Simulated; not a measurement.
**The black arsenene bilayer (AB) under a gate**

Aim: charge, voltage and capacitance of the black arsenene bilayer (AB) in a field-effect set-up.

Method: plane-wave DFT, PBE-D3(BJ), built-in PAW.

**1. The structure**

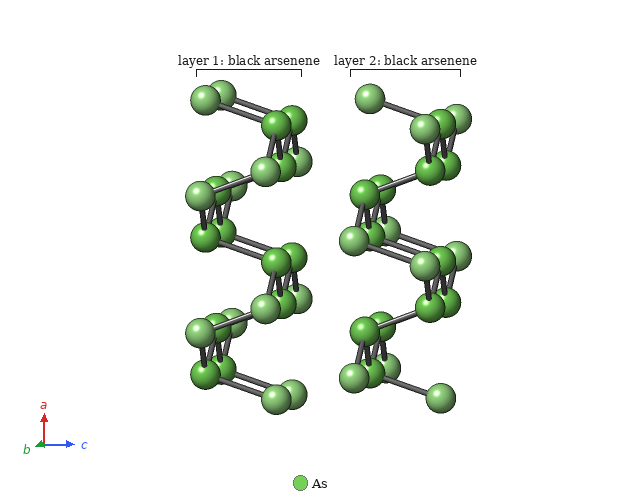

The cell as given, from the side, with the c axis across the page (arsenic green). 2×1×1 cells are drawn. Some periodic images of atoms are drawn too.

The cell holds 8 atoms: 8 As. Cell: a = 4.750 Å, b = 3.680 Å, c = 46.960 Å, α = 90.0°, β = 90.0°, γ = 90.0°. Regions: layer 1: black arsenene, 4 atoms (4 As); layer 2: black arsenene, 4 atoms (4 As). Vacuum lies along c.

**2. Relaxing the slab**

p

The starting cell is a guess, so the in-plane lattice and the atoms are relaxed first, with the slab cut off from its images along the normal.

input.yaml reads:

```yaml
crystal:
  lattice:
    - [4.75, 0.0, 0.0]
    - [0.0, 3.68, 0.0]
    - [0.0, 0.0, 46.9599999997]
  atoms:
    - { symbol: As, position: [0.09, 0.0, 0.4152470187] }
    - { symbol: As, position: [0.41, 0.5, 0.4173764906] }
    - { symbol: As, position: [0.91, 0.0, 0.4680579217] }
    - { symbol: As, position: [0.59, 0.5, 0.4659284497] }
    - { symbol: As, position: [0.09, 0.5, 0.5319420783] }
    - { symbol: As, position: [0.41, 0.0, 0.5340715503] }
    - { symbol: As, position: [0.91, 0.5, 0.5847529813] }
    - { symbol: As, position: [0.59, 0.0, 0.5826235094] }
  periodic: [true, true, false]
kpoints:
  mp_grid: { grid: [8, 8, 1] }
hamiltonian:
  xc: pbe
  dispersion: d3bj
scf:
  occupations: { method: fermi_dirac, width: 0.05 }
  convergence: { dr2_threshold: 1.0e-09 }
relax:
  f_tol: 0.004
  max_steps: 90
  cell: {}
output:
  write_potential: true
  write_density: true
  volumetric_format: npy
```

Run with:

```console
dft run input.yaml --threads 4 --pin off --max-ram 16384MiB --backend cpu --events-out ev --progress --plain --runs-dir out
```

Numbers of over 12 decimals in the logs are rounded to 6 here.

What it wrote:

```text
Warning: relax.cell: scf.convergence.dr2_threshold = 1e-9 eV is looser than the 2.48014642685e-10 eV advised for a relaxation that steers and ends on the stress (1e-10 eV for each atom of the cell: 8, times the square of relax.cell.stress_2d_tol = 0.05 N/m over 18.0 Å (the atoms' height at the walk's start and 5 Å past either face), 2.784e-2 GPa, over a crystal's default 0.05). What an SCF threshold leaves in a stress goes as its square root, and in the free energy as the threshold itself, and one threshold admits the most on a small cell: [figures from the program's tests cut] Set scf.convergence.dr2_threshold to 2.48014642685e-10 eV or tighter. [rest of the remark cut]
Engine: dft, aarch64-unknown-linux-gnu
Pseudopotentials: kind: paw
Pseudopotential: As, paw, valence charge 15, recommended cutoff 420 eV (normal), As.paw
Functional definition: PBE
  parameter kappa = 0.804
  parameter beta = 0.066725
  exchange = pbe_x(kappa = kappa, mu = beta*pi^2/3)
  correlation = pbe_c(beta = beta)
Crystal: 8 atoms, lattice volume = 820.861 Å³
Basis set: ecut = 420 eV, 15891 PW (Γ), exchange–correlation on 64×50×640 points (8 copies of the dense FFT grid, shifted against one another)
Bands: 72, of which v1, the nominal top of the filled ones, is band 60 counted from 1 (59 counted from 0)
Symmetry: 4 space group operations
Space group: P21/m (ITA 11), of the structure as read, at distance tolerance 9.4e-5 Å
k-points: 25 of 64
Non-local potential: As, projectors of the file, l = 0: 2, l = 1: 2, l = 2: 3, l = 3: 1
PAW form: soft (Blöchl's): semilocal exchange-correlation on the pseudo side does not see the compensation charge
PAW one-centre angular grid: As, 590 points (default); XC on 64 Gauss nodes
Initial density: superposition of atomic densities (neutral atoms: chi_scale 0, normalization atom), corrected by the library's trained network
Initial wavefunctions: pseudopotential atomic-orbital guess
Functional: x = pbe(κ = 0.804, μ = 0.219515), c = pbe(β = 0.066725)
SCF iter   1: F=—  HF=-38850.615412 eV  |F-HF|=—  |Δ(HF+E_count)|=         —  Δρ=9.11e-4  dr2=2.86e-2  ethr=1.77e-3  ⟨swp⟩=9.7  Hψ=8122  notcnv=0  defer=24
preconditioner: auto → LDOS  [insulator: Δε(μ)=0.279 eV  Ē_g=9.166 eV  σ=0.050 eV  W_gap=0.88  n_scr=104 (ndim 8)  ℏωp=8.2 eV  f_vac=0.750  D(μ)=0.13/eV (n_scr^D=2)  ε∞_Penn≈1.8  β→1.0]
SCF iter   2: F=—  HF=-38850.629473 eV  |F-HF|=—  |Δ(HF+E_count)|=   1.41e-2  Δρ=1.28e-3  dr2=1.77e-1  ethr=2.39e-5  ⟨swp⟩=5.0  Hψ=5077  notcnv=0  defer=97
SCF iter   3: F=—  HF=-38850.609235 eV  |F-HF|=—  |Δ(HF+E_count)|=   2.02e-2  Δρ=2.93e-4  dr2=6.95e-3  ethr=2.39e-5  ⟨swp⟩=3.1  Hψ=2403  notcnv=0  defer=97
SCF iter   4: F=—  HF=-38850.608517 eV  |F-HF|=—  |Δ(HF+E_count)|=   7.18e-4  Δρ=1.09e-4  dr2=3.54e-4  ethr=5.79e-6  ⟨swp⟩=3.0  Hψ=2295  notcnv=0  defer=97
SCF iter   5: F=—  HF=-38850.608446 eV  |F-HF|=—  |Δ(HF+E_count)|=   7.11e-5  Δρ=2.45e-5  dr2=3.96e-6  ethr=2.95e-7  ⟨swp⟩=3.0  Hψ=2500  notcnv=0  defer=97
SCF iter   6: F=—  HF=-38850.608436 eV  |F-HF|=—  |Δ(HF+E_count)|=   1.02e-5  Δρ=9.73e-6  dr2=8.80e-7  ethr=3.30e-9  ⟨swp⟩=3.0  Hψ=3825  notcnv=0  defer=97
SCF iter   7: F=—  HF=-38850.608437 eV  |F-HF|=—  |Δ(HF+E_count)|=   1.09e-6  Δρ=3.34e-6  dr2=2.28e-7  ethr=7.33e-10  ⟨swp⟩=4.0  Hψ=4025  notcnv=0  defer=97
SCF iter   8: F=—  HF=-38850.608437 eV  |F-HF|=—  |Δ(HF+E_count)|=   3.51e-8  Δρ=7.70e-7  dr2=4.47e-9  ethr=1.90e-10  ⟨swp⟩=3.7  Hψ=3626  notcnv=0  defer=97
SCF iter   9: F=-38850.608437 eV  HF=-38850.608437 eV  |F-HF|=3.70e-9  |Δ(HF+E_count)|=   1.83e-8  Δρ=2.56e-7  dr2=3.76e-10  ethr=1.00e-12  ⟨swp⟩=11.4  Hψ=12452  notcnv=0
SCF 1 converged in 9 iterations: F = -38850.608437 eV  dr2 = 3.76e-10
  greatest PAW one-centre occupation: 0.999 electrons in one spin orbital (limit 2), on the As atom at site 4 (counted from 0), in its partial waves of l = 2
relax step   1: F+E_penalty+E_count = -38850.60843721 eV  Δ(F+E_penalty+E_count) = +0.000e0 eV  max|allowed force component| = 1.655e0 eV/Å  Δτ_max = 0.0000 Å  P = +4.497 N/m  Ω = 820.861 Å³  fix = [c, alpha, beta]  reactions: c +0.000 N/m; beta +0.000 N/m/rad  (9 SCF iters, accepted)
Crystal: 8 atoms, lattice volume = 794.781 Å³
Basis set: ecut = 420 eV, 15373 PW (Γ), exchange–correlation on 64×50×640 points (8 copies of the dense FFT grid, shifted against one another)
Initial density: handed on by an earlier stage of this run
Initial wavefunctions: those handed on with the density
iter 1 solved again at ethr=1.39e-4 eV; its pass at ethr=3.10e-3 eV (dr2=1.67e-1 eV) is discarded
SCF iter   1: F=—  HF=-38851.308878 eV  |F-HF|=—  |Δ(HF+E_count)|=         —  Δρ=5.01e-3  dr2=1.72e-1  ethr=1.39e-4  ⟨swp⟩=3.2  Hψ=9647  notcnv=0
preconditioner: auto → LDOS  [insulator: Δε(μ)=0.266 eV  Ē_g=8.974 eV  σ=0.050 eV  W_gap=0.87  n_scr=104 (ndim 8)  ℏωp=8.3 eV  f_vac=0.749  D(μ)=0.11/eV (n_scr^D=2)  ε∞_Penn≈1.9  β→1.0]
SCF iter   2: F=—  HF=-38851.332370 eV  |F-HF|=—  |Δ(HF+E_count)|=   2.35e-2  Δρ=2.89e-3  dr2=1.78e-1  ethr=1.39e-4  ⟨swp⟩=5.0  Hψ=4491  notcnv=0  defer=7
SCF iter   3: F=—  HF=-38851.278860 eV  |F-HF|=—  |Δ(HF+E_count)|=   5.35e-2  Δρ=7.43e-4  dr2=1.25e-2  ethr=1.39e-4  ⟨swp⟩=5.0  Hψ=4401  notcnv=0  defer=46
SCF iter   4: F=—  HF=-38851.276385 eV  |F-HF|=—  |Δ(HF+E_count)|=   2.47e-3  Δρ=2.18e-4  dr2=2.67e-3  ethr=1.04e-5  ⟨swp⟩=3.8  Hψ=3847  notcnv=0  defer=59
SCF iter   5: F=—  HF=-38851.276183 eV  |F-HF|=—  |Δ(HF+E_count)|=   2.03e-4  Δρ=1.07e-4  dr2=6.45e-4  ethr=2.23e-6  ⟨swp⟩=2.3  Hψ=2068  notcnv=0  defer=59
SCF iter   6: F=—  HF=-38851.276112 eV  |F-HF|=—  |Δ(HF+E_count)|=   7.02e-5  Δρ=3.50e-5  dr2=4.46e-5  ethr=5.38e-7  ⟨swp⟩=2.8  Hψ=2279  notcnv=0  defer=59
SCF iter   7: F=—  HF=-38851.276100 eV  |F-HF|=—  |Δ(HF+E_count)|=   1.19e-5  Δρ=9.81e-6  dr2=3.59e-6  ethr=3.72e-8  ⟨swp⟩=2.5  Hψ=2309  notcnv=0  defer=59
SCF iter   8: F=—  HF=-38851.276063 eV  |F-HF|=—  |Δ(HF+E_count)|=   3.76e-5  Δρ=2.49e-6  dr2=1.77e-7  ethr=2.99e-9  ⟨swp⟩=2.8  Hψ=2371  notcnv=0  defer=59
SCF iter   9: F=—  HF=-38851.276063 eV  |F-HF|=—  |Δ(HF+E_count)|=   7.68e-9  Δρ=7.79e-7  dr2=4.79e-9  ethr=1.47e-10  ⟨swp⟩=3.0  Hψ=2636  notcnv=0  defer=59
SCF iter  10: F=-38851.276063 eV  HF=-38851.276063 eV  |F-HF|=8.66e-10  |Δ(HF+E_count)|=   8.00e-9  Δρ=1.81e-7  dr2=4.12e-10  ethr=1.00e-12  ⟨swp⟩=11.2  Hψ=12840  notcnv=0
SCF 2 converged in 10 iterations: F = -38851.276063 eV  dr2 = 4.12e-10
  greatest PAW one-centre occupation: 0.999 electrons in one spin orbital (limit 2), on the As atom at site 5 (counted from 0), in its partial waves of l = 2
[...]
relax step   8: F+E_penalty+E_count = -38851.40576825 eV  Δ(F+E_penalty+E_count) = -1.900e-4 eV  max|allowed force component| = 9.594e-3 eV/Å  Δτ_max = 0.0069 Å  P = -0.002 N/m  Ω = 768.103 Å³  energy of the carried Pulay correction = +1.679e-3 eV  fix = [c, alpha, beta]  reactions: c +0.000 N/m; beta -0.000 N/m/rad  (8 SCF iters, accepted)
[...]
relax step   9: F+E_penalty+E_count = -38851.40584705 eV  Δ(F+E_penalty+E_count) = -7.881e-5 eV  max|allowed force component| = 6.346e-4 eV/Å  Δτ_max = 0.0055 Å  P = -0.000 N/m  Ω = 767.952 Å³  energy of the carried Pulay correction = +1.684e-3 eV  fix = [c, alpha, beta]  reactions: c +0.000 N/m; beta -0.000 N/m/rad  (7 SCF iters, accepted)
Basis set: ecut = 420 eV, 15019 PW (Γ), exchange–correlation on 60×50×640 points (8 copies of the dense FFT grid, shifted against one another)
Initial wavefunctions: pseudopotential atomic-orbital guess (no wavefunctions were taken with the density)
iter 1 solved again at ethr=2.58e-7 eV; its pass at ethr=3.10e-3 eV (dr2=3.09e-4 eV) is discarded
SCF iter   1: F=—  HF=-38851.404579 eV  |F-HF|=—  |Δ(HF+E_count)|=         —  Δρ=2.14e-5  dr2=8.00e-7  ethr=2.58e-7  ⟨swp⟩=6.0  Hψ=15088  notcnv=0
preconditioner: auto → LDOS  [metal: Δε(μ)=0.136 eV  Ē_g=9.048 eV  σ=0.050 eV  W_gap=0.49  n_scr=104 (ndim 8)  ℏωp=8.5 eV  f_vac=0.750  D(μ)=0.65/eV (n_scr^D=4)  β→1.0]
SCF iter   2: F=—  HF=-38851.404553 eV  |F-HF|=—  |Δ(HF+E_count)|=   2.66e-5  Δρ=6.28e-6  dr2=2.61e-7  ethr=6.67e-10  ⟨swp⟩=4.9  Hψ=5565  notcnv=0
SCF iter   3: F=—  HF=-38851.404551 eV  |F-HF|=—  |Δ(HF+E_count)|=   1.90e-6  Δρ=1.94e-6  dr2=6.98e-8  ethr=2.17e-10  ⟨swp⟩=2.7  Hψ=3536  notcnv=0
SCF iter   4: F=—  HF=-38851.404551 eV  |F-HF|=—  |Δ(HF+E_count)|=   7.00e-7  Δρ=7.64e-7  dr2=4.53e-8  ethr=5.81e-11  ⟨swp⟩=3.0  Hψ=3719  notcnv=0
SCF iter   5: F=—  HF=-38851.404552 eV  |F-HF|=—  |Δ(HF+E_count)|=   7.30e-8  Δρ=2.50e-7  dr2=1.19e-9  ethr=3.78e-11  ⟨swp⟩=2.7  Hψ=2315  notcnv=0
iter 6 met the thresholds in force, and the SCF goes on: an eigenvalue changes by 2.23 meV, over its tolerance of 1.01 meV (output.eigenvalues, Limitations)
SCF iter   6: F=-38851.404552 eV  HF=-38851.404552 eV  |F-HF|=6.47e-9  |Δ(HF+E_count)|=   3.23e-8  Δρ=7.23e-8  dr2=4.93e-11  ethr=1.00e-12  ⟨swp⟩=15.3  Hψ=12808  notcnv=0
iter 7 met the thresholds in force, and the SCF goes on: an eigenvalue changes by 2.38 meV, over its tolerance of 1.00 meV (output.eigenvalues, Limitations)
SCF iter   7: F=-38851.404552 eV  HF=-38851.404552 eV  |F-HF|=1.57e-9  |Δ(HF+E_count)|=   4.42e-9  Δρ=1.95e-8  dr2=2.13e-12  ethr=1.00e-12  ⟨swp⟩=7.0  Hψ=9065  notcnv=0
Mixer restart at iter 7: flushing history
SCF iter   8: F=-38851.404552 eV  HF=-38851.404552 eV  |F-HF|=1.16e-10  |Δ(HF+E_count)|=   1.51e-9  Δρ=1.21e-8  dr2=7.99e-12  ethr=1.00e-12  ⟨swp⟩=6.7  Hψ=8379  notcnv=0
SCF 10 converged in 8 iterations: F = -38851.404552 eV  dr2 = 7.99e-12
relax step  10: F+E_penalty+E_count = -38851.40455161 eV  Δ(F+E_penalty+E_count) = +1.295e-3 eV  max|allowed force component| = 6.726e-4 eV/Å  Δτ_max = 0.0000 Å  P = -0.005 N/m  Ω = 767.952 Å³  fix = [c, alpha, beta]  reactions: c +0.000 N/m; beta -0.000 N/m/rad  stress off target by 1.11e-2 N/m on what of the cell is left free  SCF on the basis re-selected at this cell (its energy is not comparable with the rows above)  (8 SCF iters)
basis re-selected at this cell: Δ(F+E_penalty+E_count) = +1.295e-3 eV, ΔP = -0.005 N/m vs the last step (what re-selecting the basis moved, of the pressure what is left beyond the Pulay correction that the steps carried, after the strain that the cell walked since its last selection, with what the two solves' SCF thresholds leave and, on support functions, any second-order correction that the steps lacked; it is no measure of the basis error at this ecutwfc). The dense FFT grid was sized anew with the basis: this SCF ran on 30×25×320 points, the steps before it on 32×25×320, so part of this shift can come from that change (see relax.cell in the input reference). [rest of the remark cut]
WARN: The output density's exchange-correlation potential varies sharply where the density is thin. Do not read a vacuum level from v_tot or v_xc, or from such a field of the output density. On a cell that repeats whose density bears no net charge and no dipole along the vacuum's axis use v_es (v_loc + v_h of the components); under efield.dipole_correction with no amplitude use v_es + v_field, which holds any externa [...]
SCF converged after 8 iterations
an eigenvalue changed by more than its tolerance at an iteration that met the thresholds in force, so the SCF went on 2 times, its first undamped step at iteration 7: the last check found none over its tolerance
Free energy (F): -38851.404552 eV
Harris-Foulkes:  -38851.404552 eV  (|F-HF|=1.16e-10)
Internal energy: -38851.399126 eV  (E = F + TS)
E sigma→0 (E₀):  -38851.401839 eV
Entropy (-TS):   -0.005426 eV (-0.678 meV/atom)
Fermi energy:    -4.102617 eV
--- Per-component energies (eV) ---
  E_band       = -3628.272873
  E_kinetic    = 819.843785
  E_local      = -674799.994767  (includes V_loc(G=0)·N_el)
  E_nonlocal   = -5365.465265
  E_hartree    = 337243.241464
  E_xc         = -633.066552
  E_vxc        = -632.506352  (∫ρ·V_xc dr)
  E_paw        = -14677.064770  (= ΣΔE_a)
  E_vpaw       = 1863.367139  (= ΣTr[D̂ρ^β])
  E_aug_tail   = 0.000057  (compensation charges beyond the density's cutoff)
  E_ewald      = 318563.761547
  E_disp       = -2.654624  (pairwise vdW)
  E_smearing   = -0.005426  (= −TS)
  E_closure    = 0.000000  (closes the sum)
  Σ components = -38851.404552   (vs F -38851.404552, Δ=0.00e0)
--- Forces (eV/Å), atoms counted from 1 ---
  atom   1  As     0.00067260    -0.00000000     0.00031672
  atom   2  As     0.00022171     0.00000000    -0.00028817
  atom   3  As     0.00033213     0.00000000     0.00048173
  atom   4  As    -0.00010333    -0.00000000     0.00014749
  atom   5  As    -0.00033213    -0.00000000    -0.00048173
  atom   6  As     0.00010333     0.00000000    -0.00014749
  atom   7  As    -0.00067260     0.00000000    -0.00031672
  atom   8  As    -0.00022171    -0.00000000     0.00028817
  max |Σ_I F_I| component: 1.36e-19 eV/Å
--- 2D stress c σ (N/m, compression-positive) ---
       -0.011065      -0.000000       0.000000
       -0.000000       0.001289       0.000000
        0.000000       0.000000      -0.000000
  P = ½ c Tr σ = -0.0049 N/m
--- Band table (eV; the first three rows and the last of 25) ---
  k-point 0: bands = [... 56 lower, -6.1442, -5.7848, -4.8871, -4.3387, -4.1165, -2.6895, -2.4444, -2.4031, ... 8 higher]
  k-point 1: bands = [... 56 lower, -6.2626, -6.2348, -4.8765, -4.4891, -3.9803, -2.6182, -1.9052, -1.6817, ... 8 higher]
  k-point 2: bands = [... 56 lower, -6.0170, -5.9945, -5.1495, -5.1300, -3.6263, -3.3765, -2.9187, -2.1068, ... 8 higher]
  k-point 24: bands = [... 56 lower, -6.2179, -6.2179, -6.2060, -6.2060, -1.8667, -1.8667, -1.8536, -1.8536, ... 8 higher]
  the weakly bound empty levels are not read free of the cell's end (no_gap_told)
--- Relaxed structure (9 steps of the walk, 7 accepted, 1 SCFs on fresh bases) ---
  F+E_penalty+E_count = -38851.40455161 eV   max|allowed force component| = 6.726e-4 eV/Å   (the final SCF, on the basis selected at the relaxed cell)
  cell:  # Å, volume = 767.9518 Å³
    - [4.392065, 0.0, 0]
    - [0.0, 3.723378, 0.0]
    - [0, 0.0, 46.9599999997]
  atoms:
    - { symbol: As, position: [0.057411, 0.0, 0.416726] }
    - { symbol: As, position: [0.439799, 0.5, 0.416704] }
    - { symbol: As, position: [0.939512, 0.0, 0.468327] }
    - { symbol: As, position: [0.557822, 0.5, 0.468301] }
    - { symbol: As, position: [0.060488, 0.5, 0.531673] }
    - { symbol: As, position: [0.442178, 0.0, 0.531699] }
    - { symbol: As, position: [0.942589, 0.5, 0.583274] }
    - { symbol: As, position: [0.560201, 0.0, 0.583296] }
```

The job ended after 3.7 min (4 threads of Arm Neoverse V2, shared host; peak memory 2.1 GiB).

Step by step:

```tsv
step	energy less that of the first step (eV)	largest force component (eV/Å)	volume (Å³)
1	0.0000	1.6552	820.86
2	-0.6676	0.3740	794.78
3	-0.7624	0.1553	764.87
4	-0.7072	0.2944	803.33
5	-0.7962	0.0401	771.49
6	-0.7971	0.0134	767.53
7	-0.7970	0.0269	769.02
8	-0.7973	0.0096	768.10
9	-0.7974	0.0006	767.95
10*	-0.7961	0.0007	767.95
```

Relaxation steps marked * repeat the geometry before them on a plane-wave basis chosen anew for their cell, so energy and pressure can jump there. Relaxation steps 4, 7 were tried and not accepted.

Forces are held to the 4 operations that the run works with; a distortion that breaks them can't arise in this run.

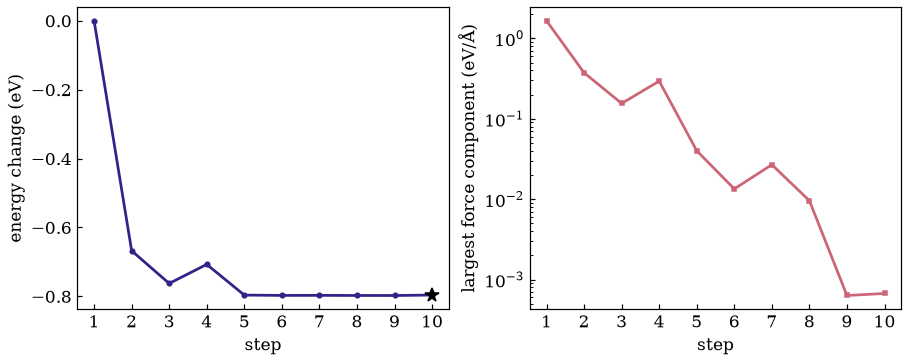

Energy and largest force along the relaxation. Stars mark steps on a basis chosen anew.

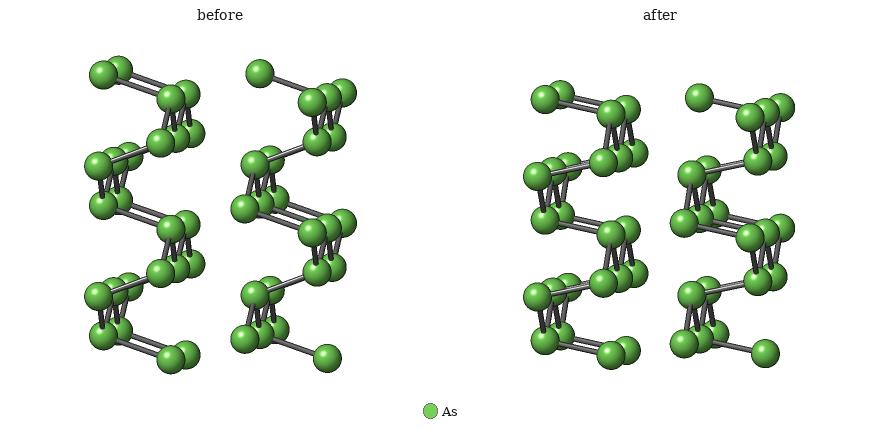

The structure before and after the relaxation, drawn at the same scale.

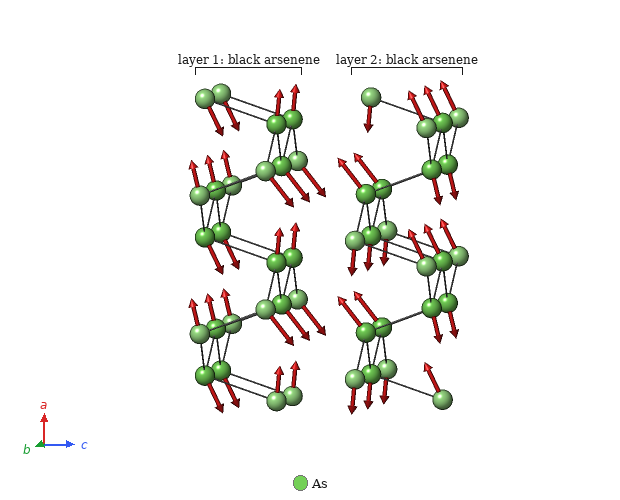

Displacements in the relaxation, exaggerated, measured against the changing cell; the longest in the cell stands for 0.18 Å. 2×1×1 cells are drawn. Some periodic images of atoms are drawn too.

```tsv
cell as run	before	after	change
a (Å)	4.750	4.392	-7.5 %
b (Å)	3.680	3.723	+1.2 %
```

The atoms that moved most (Å, along periodic axes as changes of fractional coordinates times the final cell, across vacuum about the mean position):

```tsv
atom	dx	dy	dz	length
As4	-0.141	0.000	0.111	0.180
As6	0.141	0.000	-0.111	0.180
As1	-0.143	0.000	0.069	0.159
As7	0.143	0.000	-0.069	0.159
As2	0.131	0.000	-0.032	0.135
As8	-0.131	0.000	0.032	0.135
As5	-0.130	0.000	-0.013	0.130
As3	0.130	0.000	0.013	0.130
```

This step gave:

| Item | Value |
| --- | --- |
| energy at zero smearing | -38851.4018 eV |

The lattice constant a goes from 4.750 to 4.392 Å.

(Continued in part 2 of 4.)

[Logs are printed without paths, hosts, clocks, repeated set-up lines and the standing remarks that a program may print on its own settings, such as how far it seeks lower states.]

[Hosts, paths, dates, database ids (printed as entryN), source tags and the programs' standing remarks are cut or masked in the printed files.]

[Maps of the electrostatic potential energy from the program leave out the sawtooth potential of an applied field or a dipole correction, so their vacuum need not be flat; planar profiles and work functions include it.]
